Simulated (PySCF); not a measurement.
# C3H2NO− (SMILES C=C([O-])C#N): HF/STO-3G

Aim: the vertical ionisation energy of C3H2NO− at HF/STO-3G, from 2 runs. The job is set up through a Python script.

The results are computed with PySCF 2.14.0.

**1. Starting point**

The species is C3H2NO− (7 atoms), meant as a singlet with charge -1. SMILES: `C=C([O-])C#N`. Geometry: relaxed at GFN2-xTB.

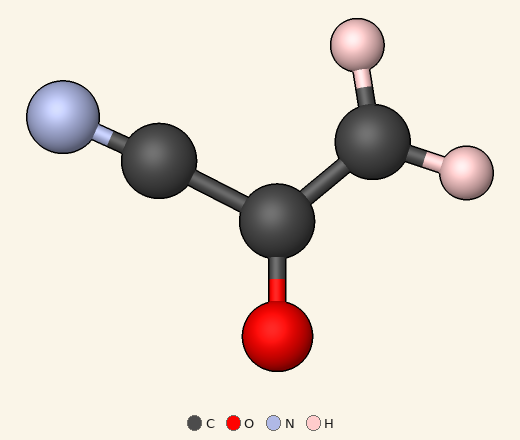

Viewed from a chosen angle; carbon dark grey, oxygen red, nitrogen light blue, hydrogen pink.

**2. A single-point energy at HF/STO-3G**

start.xyz reads:

```xyz
7
C3H2NO
C      0.448030    -0.367250     0.868120
C     -0.558530     0.040220     0.037920
O     -1.811080     0.084490     0.237940
C     -0.071360     0.478870    -1.256330
N      0.265840     0.832740    -2.302410
H      0.247440    -0.724040     1.866640
H      1.479660    -0.345020     0.548130
```

run.py reads:

```python
# C=C([O-])C#N
from pyscf import gto

system = gto.M(
    atom='start.xyz',
    max_memory=1860,
    basis='sto-3g',
    spin=0,
    verbose=3,
    charge=-1,
)

mf = system.RHF()
mf.conv_tol = 1e-10
mf.kernel()
if not mf.converged:
    mf = mf.newton().run(mf.mo_coeff, mf.mo_occ)

e_final = mf.e_tot
print('Final energy', e_final)
```

Command:

```
OMP_NUM_THREADS=1 python run.py
```

What it wrote:

```text
converged SCF energy = -240.730238806123
Final energy -240.7302388061228
```

Run time: 0.44 s. Hardware: 1 thread of AMD EPYC 9R45 (Zen 5), shared host; peak memory 0.12 GiB.

**3. Doublet neutral C3H2NO, same level**

job.py reads:

```python
from pyscf import gto, scf

mol = gto.Mole()
mol.atom = '''
C      0.448030    -0.367250     0.868120
C     -0.558530     0.040220     0.037920
O     -1.811080     0.084490     0.237940
C     -0.071360     0.478870    -1.256330
N      0.265840     0.832740    -2.302410
H      0.247440    -0.724040     1.866640
H      1.479660    -0.345020     0.548130
'''
mol.spin = 1
mol.verbose = 3
mol.basis = 'sto-3g'
mol.max_memory = 1860
mol.build()

mf = scf.UHF(mol)
mf.conv_tol = 1e-10
mf.kernel()
if not mf.converged:
    mf = mf.newton().run(mf.mo_coeff, mf.mo_occ)

e_final = mf.e_tot
print('E(%s) = %.9f' % ('HF', e_final))
```

Command:

```
OMP_NUM_THREADS=1 python job.py
```

What it wrote:

```text
converged SCF energy = -240.887432936047  <S^2> = 1.2988296  2S+1 = 2.4890397
E(HF) = -240.887432936
```

Run time: 0.38 s. Hardware: 1 thread of AMD EPYC 9R45 (Zen 5), shared host; peak memory 0.1 GiB.

**4. What came out**

At HF/STO-3G:

```
                                                              quantity          value
                                         singlet C3H2NO−: total energy  -240.73024 Eh
                                          singlet C3H2NO−: HOMO energy        1.91 eV
                                          singlet C3H2NO−: LUMO energy       13.82 eV
singlet C3H2NO−: HOMO–LUMO gap (to an unbound level, set by the basis)       11.91 eV
                                  doublet neutral C3H2NO: total energy  -240.88743 Eh
                                 doublet neutral C3H2NO: dipole moment         2.88 D
            doublet neutral C3H2NO: HOMO energy (highest over α and β)      -10.56 eV
             doublet neutral C3H2NO: LUMO energy (lowest over α and β)        6.14 eV
                                          doublet neutral C3H2NO: ⟨S²⟩          1.299
                   vertical detachment energy (to the doublet neutral)      -4.277 eV
```

In words: The species is unbound against losing an electron at this level, by 4.28 eV (−99 kcal/mol); missing correlation or diffuse functions can give that sign where the real anion is bound. In a minimal basis such a difference can be off by several eV, whatever the method. Mulliken charges (singlet C3H2NO−) run from -0.46 on O3 to +0.12 on C2. The HOMO (singlet C3H2NO−) lies at positive energy, 1.91 eV: the electron is unbound at this level or held by a compact basis; values depend on the basis. ⟨S²⟩ (doublet neutral C3H2NO) is 1.30 where a pure doublet has 0.75: the reference is spin-contaminated. Mulliken charges (doublet neutral C3H2NO) run from -0.17 on N5 to +0.15 on C2; they depend strongly on the basis.
